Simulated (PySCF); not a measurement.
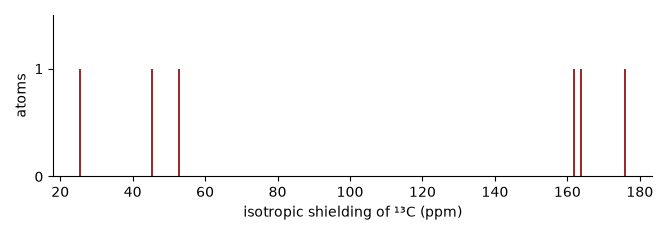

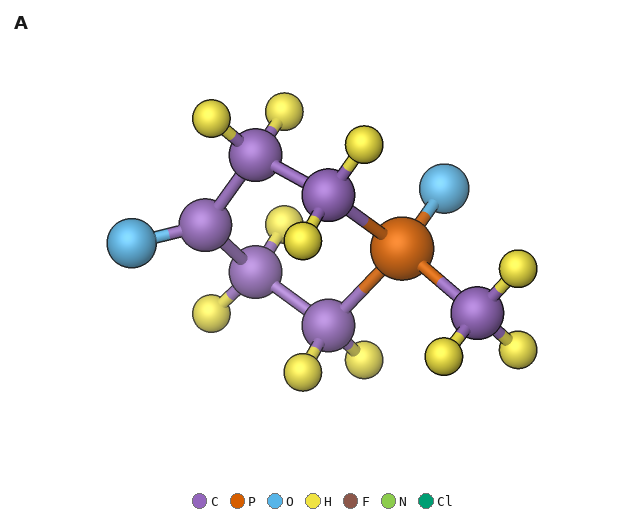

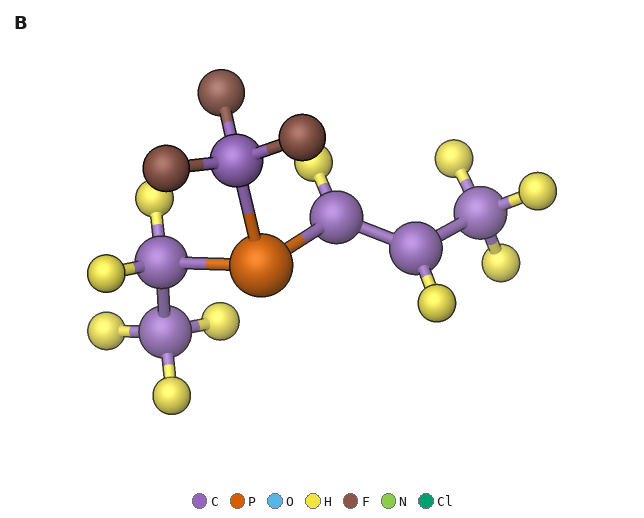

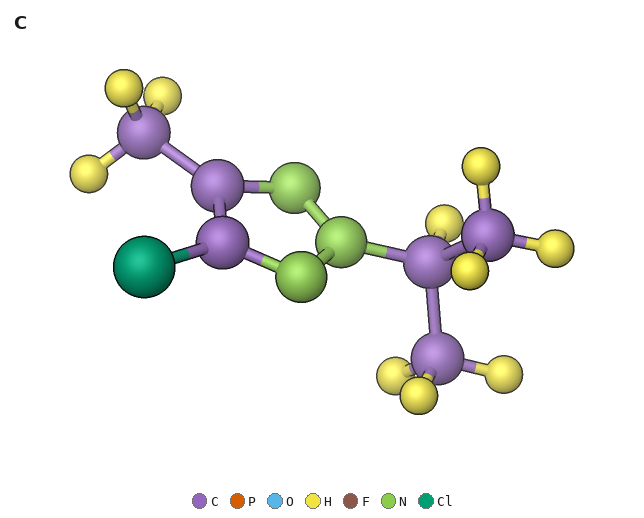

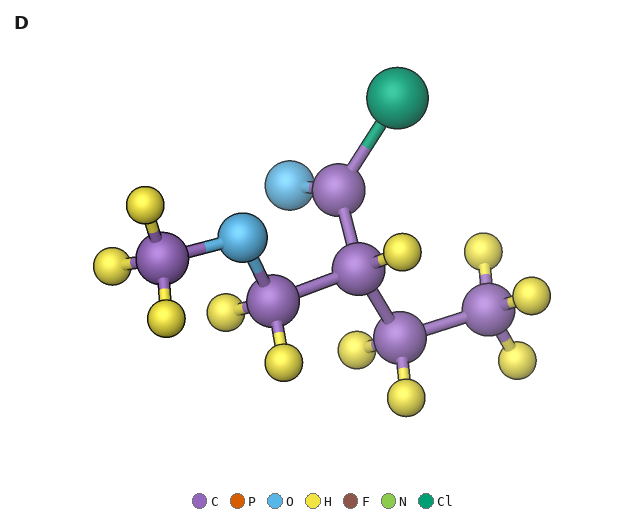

The sticks are computed shieldings of one of the molecules, for one fixed geometry (GFN2-xTB) with near-equal lines merged to their mean. Low shielding means a high chemical shift. Method: GIAO PBE0/pcSseg-1 NMR shielding, non-relativistic, gas phase (PySCF 2.14.0).

> Match the spectrum to a structure.

B, `C/C=C/P(CC)C(F)(F)F`. Its 6 C atoms give lines at 25.6, 45.5, 52.8, 161.7, 163.7, 175.9 ppm.

The geometry is semi-empirical. Around P such bond lengths and angles can be off by a tenth of an ångström or more and by several degrees, and values that hang on the shape move with them.

Timing: 4 timed runs behind this (PBE0/pcSseg-1 NMR shielding; inputs of 20 atoms) needed 33 to 45 s of wall time each, on one thread of Arm Neoverse V1 or Arm Neoverse V2. The hosts were shared with other jobs, which can slow a run.
